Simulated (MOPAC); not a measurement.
# SnH3Br (SMILES [Br][SnH3]) at PM6-D3

Aim: the vertical ionisation energy of SnH3Br at PM6-D3, from 2 runs. 

The results are computed with MOPAC 23.2.5.

3 further runs of the same task are left out: 3 set aside as unsound or not needed.

## 1. The system as given

SnH3Br has 5 atoms, charge 0, and is taken as a singlet. As SMILES, `[Br][SnH3]`. The shape was relaxed beforehand at PM6-D3.

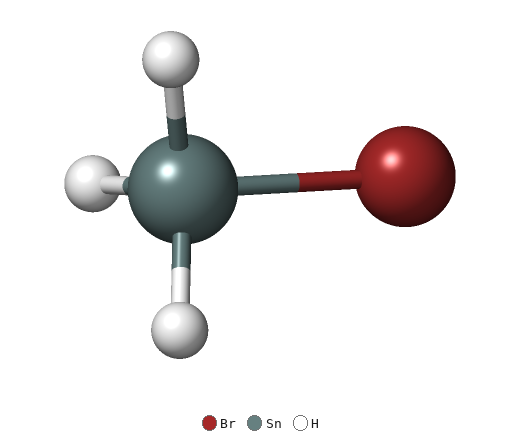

The structure, seen from a chosen angle (bromine red, tin teal, hydrogen white).

## 2. Vibrational wavenumbers at PM6-D3

File mol.mop:

```
FORCE THERMO(200,600,200) PM6-D3 AUX(PRECISION=6) THREADS=1
BrH3Sn charge 0

Br -2.103912 1 0.211783 1 0.811299 1
Sn 0.214374 1 -0.033681 1 -0.089285 1
H 0.075071 1 0.500677 1 -1.693095 1
H 0.531637 1 -1.691219 1 0.081309 1
H 1.138051 1 0.972887 1 0.916169 1
```

Run with:

```sh
mopac mol.mop
```

mol.out:

```text
MOPAC v23.2.5
PM6-D3 CALCULATION RESULTS
[...]
           Empirical Formula: H3 Br Sn  =     5 atoms
      MOLECULAR POINT GROUP   :   C3v
[...]
 DIPOLE           X         Y         Z       TOTAL
 POINT-CHG.     4.674    -0.000    -0.000     4.674
 HYBRID        -0.806     0.000    -0.000     0.806
 SUM            3.868     0.000    -0.000     3.868
          GRADIENT NORM =   0.04148
[...]
          ZERO POINT ENERGY      15.264 KCAL/MOL
[...]
 FREQUENCY           235.78         Br1 -- Sn2         +60.9% (102.3%)    100.0%
[...]
 FREQUENCY           463.71         Sn2 -- H 4         +46.6% ( 82.9%)      2.3%
[...]
 FREQUENCY           673.47         Sn2 -- H 4         +33.3% ( 48.2%)      0.1%
[...]
 FREQUENCY           752.57         Sn2 -- H 4         +47.9% ( 55.0%)      0.3%
[...]
 FREQUENCY          2430.68         Sn2 -- H 5         +33.3% ( 57.9%)     99.7%
[...]
 FREQUENCY          2452.57         Sn2 -- H 3         +66.5% ( 81.4%)     99.9%
[...]
   TEMP. (K)   PARTITION FUNCTION   H.O.F.    ENTHALPY  HEAT CAPACITY ENTROPY
                                   KCAL/MOL   CAL/MOLE    CAL/K/MOL  CAL/K/MOL
 298.00  VIB.     0.2023D+01                   828.5674     6.7951     4.1807
         ROT.     0.2249D+05                   888.2803     2.9808    22.8946
         INT.     0.4551D+05                  1716.8477     9.7759    27.0752
         TRA.     0.2768D+28                  1480.4672     4.9680    41.8059
         TOT.                       10.374    3197.3149    14.7439    68.8812
 200.00  VIB.     0.1339D+01                   283.7503     4.1607     1.9988
         ROT.     0.1237D+05                   596.1613     2.9808    21.7059
[...]
           FORCE CONSTANT IN CARTESIAN COORDINATES (Millidynes/A)
    ATOM   CHEMICAL       X               Y               Z
   NUMBER   SYMBOL  FORCE CONSTANT  FORCE CONSTANT  FORCE CONSTANT
      1      Br        1.653785        0.092511        0.092511
      2      Sn        2.399048        5.407646        5.407646
      3       H        0.370149        3.336199        0.209651
      4       H        0.370158        0.991066        2.554774
      5       H        0.370156        0.991501        2.554341
[...]
 * JOB ENDED NORMALLY *
[...]
```

Wall time 0.1 s (1 thread of AMD EPYC 7R43 (Zen 3), shared host).

## 3. The doublet cation: a single-point energy at PM6-D3

File run.mop:

```
UHF DOUBLET 1SCF DISP CHARGE=1 PM6-D3 THREADS=1 AUX(PRECISION=6)


Br    -2.103912 1     0.211783 1     0.811299 1
Sn     0.214374 1    -0.033681 1    -0.089285 1
H      0.075071 1     0.500677 1    -1.693095 1
H      0.531637 1    -1.691219 1     0.081309 1
H      1.138051 1     0.972887 1     0.916169 1
```

Run with:

```sh
mopac run.mop
```

run.out:

```text
MOPAC v23.2.5
PM6-D3 CALCULATION RESULTS
[...]
           Empirical Formula: H3 Br Sn  =     5 atoms
      MOLECULAR POINT GROUP   :   C3v
[...]
     SCF FIELD WAS ACHIEVED
[...]
                              SUM =        235.85453 KCAL/MOL = FINAL HEAT OF FORMATION
          TOTAL ENERGY            =       -332.85715 EV
          ELECTRONIC ENERGY       =       -653.09147 EV
          CORE-CORE REPULSION     =        320.23432 EV
          COSMO AREA              =        109.58 SQUARE ANGSTROMS
          COSMO VOLUME            =         99.02 CUBIC ANGSTROMS
          IONIZATION POTENTIAL    =         16.194944 EV
          ALPHA SOMO LUMO (EV)    =        -16.425 -5.881
          BETA  SOMO LUMO (EV)    =        -16.195 -9.358
          NO. OF ALPHA ELECTRONS  =          7
          NO. OF BETA  ELECTRONS  =          6
          MOLECULAR WEIGHT        =        201.6177         POINT GROUP:  C3v
[...]
                             CARTESIAN COORDINATES
   1   Br       -2.103912000     0.211783000     0.811299000
   2   Sn        0.214374000    -0.033681000    -0.089285000
   3    H        0.075071000     0.500677000    -1.693095000
   4    H        0.531637000    -1.691219000     0.081309000
   5    H        1.138051000     0.972887000     0.916169000
           Empirical Formula: H3 Br Sn  =     5 atoms
      MOLECULAR POINT GROUP   :   C3v
[...]
              NET ATOMIC CHARGES AND DIPOLE CONTRIBUTIONS
  ATOM NO.   TYPE          CHARGE      No. of ELECS.   s-Pop       p-Pop       d-Pop
    1         Br           0.335717        6.6643     1.98274     4.67766     0.00388
    2         Sn           0.506992        3.4930     1.33919     2.15382
    3          H           0.060894        0.9391     0.93911
    4          H           0.045462        0.9545     0.95454
    5          H           0.050935        0.9491     0.94906
 DIPOLE           X         Y         Z       TOTAL
 POINT-CHG.     0.903    -0.028    -0.438     1.004
 HYBRID        -0.870     0.108     0.317     0.932
 SUM            0.033     0.080    -0.121     0.149
[...]
                    (S**2)  =    0.753451
[...]
 * JOB ENDED NORMALLY *
[...]
```

Run time: 0.06 s. Hardware: 1 thread of AMD EPYC 7R43 (Zen 3), shared host.

## 4. Summary of results

Level: PM6-D3.

```
                                          quantity           value
                  run 2, PM6-D3: heat of formation   10.4 kcal/mol
                      doublet cation: total energy    -12.23227 Eh
        doublet cation: HOMO energy (over α and β)       -16.20 eV
        doublet cation: LUMO energy (over α and β)        -9.36 eV
                 doublet cation: dispersion energy    -2.41 kJ/mol
                 doublet cation: heat of formation  235.9 kcal/mol
                              doublet cation: ⟨S²⟩           0.753
vertical ionisation energy (to the doublet cation)        9.778 eV
```

In words: Removing an electron at fixed nuclei costs 9.78 eV (943 kJ/mol).
